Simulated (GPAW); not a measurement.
# Charge redistribution in VO₂

VO₂ (space group P4₂/mnm, No. 136); a = 4.586 Å and c = 2.844 Å. The map shows the electron density less that of free, spherical, neutral atoms set at the same places, in a plane through a V atom and its nearest O neighbour. It comes from a PBE density from GPAW (a 550 eV cutoff and 4 × 4 × 7 k-points). The cell and the atoms were relaxed with PBE first. The run is spin-polarised and started ferromagnetic. Red marks more electrons than in the free atoms, blue fewer; grey discs hide the 0.65 Å about each nucleus in or near the plane.

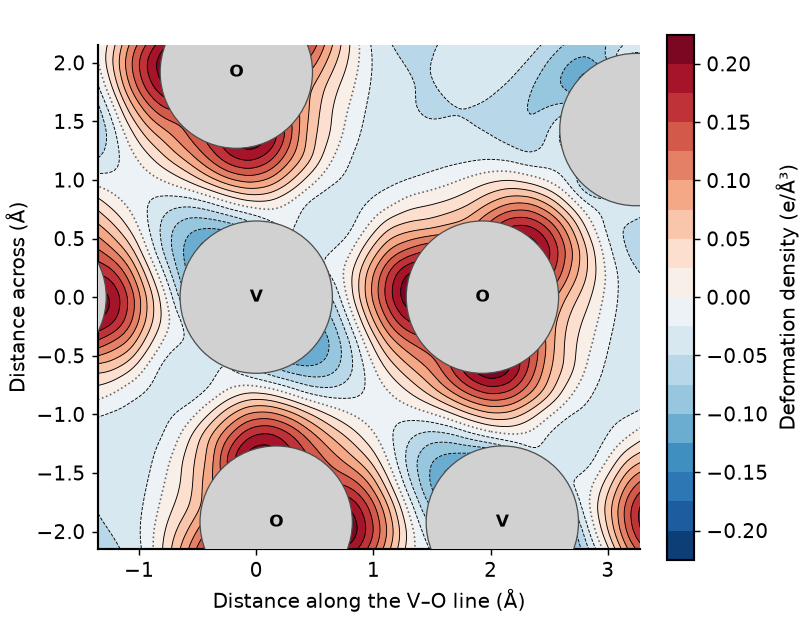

**Does electron density gather or thin out halfway between V and O?** It gathers: the map stands at 0.095 e/Å³ there.

**By how much does the density change from one colour step to the next?** By 0.025 e/Å³.

Counted over the region closer to an atom than to any other, the charges are O −0.19 e and V +0.38 e (positive where electrons were lost).

Unless a measurement is named, the values are calculated.

Measured cost: 42 s on 4 MPI ranks of Arm Neoverse N1, shared host (GPAW, SCF and density, PBE, spin-polarised, VO2, 6 atoms, k-mesh 7×4×4, cutoff 550 eV).
